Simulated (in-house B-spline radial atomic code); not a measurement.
All numbers are computed, not measured: scalar-relativistic (spin-free one-electron X2C) Hartree-Fock (fractional occupations), spin-polarised, spherical fractional occupations, Fermi nucleus, basis-set limit (an in-house B-spline radial code). The occupation of the 5d shell is varied from Rg⁴⁺ ([Xe] 4f14 5d9 5f14 6s2 6p6 6d6 7s2 (high spin)) to Rg³⁺ ([Rn] 5f14 6d6 7s2 (high spin)), with spherical fractional occupations. Wanted, and plotted below: the total energy less the straight line between the end points, and the eigenvalue of 5d↓ (the dashed line is minus the energy to take the whole electron out).

The curve is convex (below the straight line), with the largest deviation among the points computed, −1.94 eV, at 0.5. The end points differ by 334.8 eV, the energy to take the electron out. The eigenvalue, which is the slope of the energy (Janak's theorem), moves from −342.7 eV at 0 to −327.1 eV at 1; for a straight line it would stay constant, and a parabola would sag by an eighth of this change, scaled to a whole electron, 1.94 eV. Hartree-Fock is convex here because the fraction is spread over the degenerate orbitals of the shell. The shell lies under occupied ones, so the straight line is a guide here rather than an exact condition. Exact exchange at spherical fractional occupations leaves self-interaction in partly filled shells, which adds to the curvature.

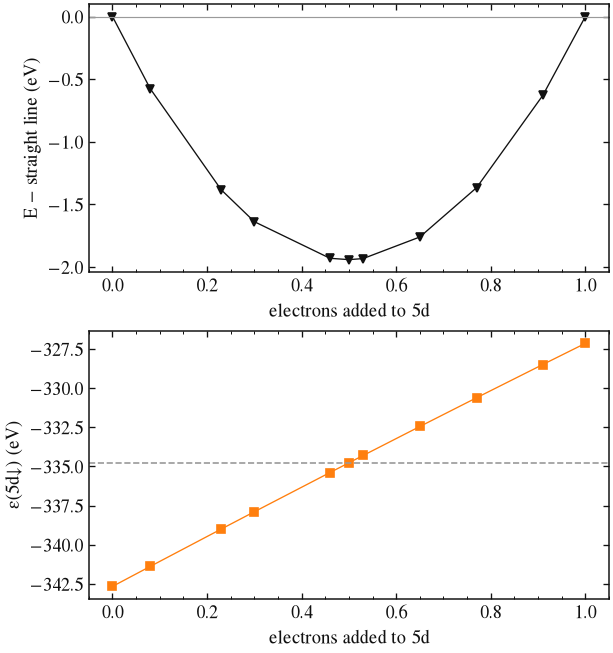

Time and hardware: 11 timed runs behind this took 0.25 to 0.35 s of wall time each (median 0.26 s), on one thread (processor not recorded).
